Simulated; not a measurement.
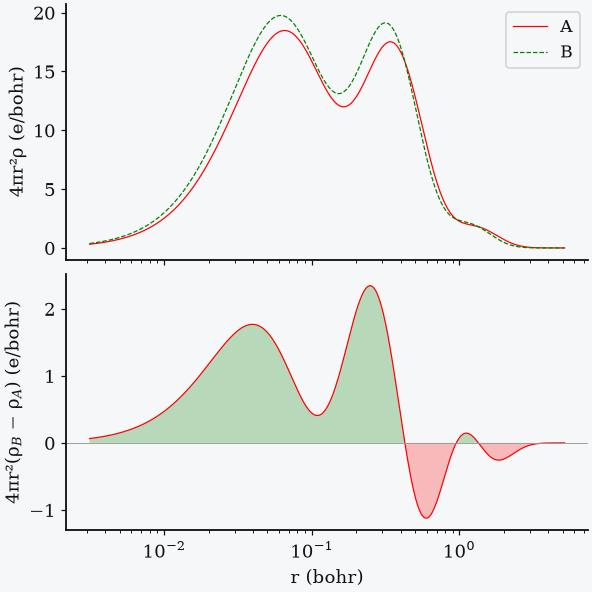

Two nuclei with the same 12 electrons, [Ne] 3s2, were computed: Cl⁵⁺; S⁴⁺. Theory: scalar-relativistic Kohn-Sham, LB94 model potential, spin-polarised, spherical densities, finite nucleus (computed with the in-house radial solver).

The plot shows both radial densities and the radial density of run B less that of run A; on the logarithmic r axis, areas aren't charges.

Question: Assign A and B and describe the change of the density.

Answer: A is S⁴⁺; B is Cl⁵⁺. B holds 0.60 electrons more than A where the difference is positive (most at r = 0.25 bohr) and 0.60 electrons fewer where it is negative (most at r = 0.60 bohr), with no net change. The larger nuclear charge draws every shell in.

Time and hardware: two timed runs behind this took 2.3 s of wall time each, on one thread (processor not recorded).
